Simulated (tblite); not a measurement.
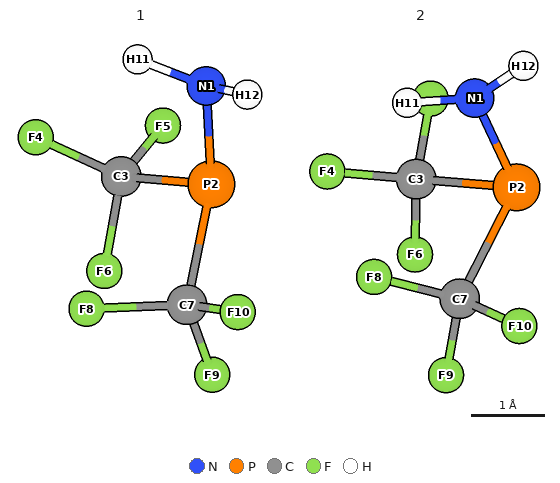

Two geometries of C2H2F6NP, drawn at one scale. One is the start of a relaxation, the other its converged end. A ball-and-stick model, seen from a free direction.

These are results of GFN2-xTB geometry optimisation, gas phase (tblite 0.8.0), not measurements. 

Q: Which geometry has the lower energy?

A: Structure 2 is the relaxed one. The atom that moves furthest after the best rigid fit is F9 (0.66 Å). By element the largest moves are F 0.66 Å, H 0.61 Å, P 0.35 Å, N 0.31 Å, C 0.22 Å. Among the contacts that change: N1–P2 1.765 → 1.658 Å, C7–F9 1.391 → 1.327 Å, C7–F8 1.396 → 1.343 Å, C3–F6 1.382 → 1.332 Å. Bond angles that change, for instance: N1–P2–C3 114.0° → 95.8°, N1–P2–C7 113.0° → 101.0°, C3–P2–C7 104.7° → 93.4°. Groups turn about P2–C3 by about 25°. The energy falls by 142.7 kJ/mol in 85 geometry steps. The run took 0.51 s on 1 thread of Arm Neoverse V1 (shared host).
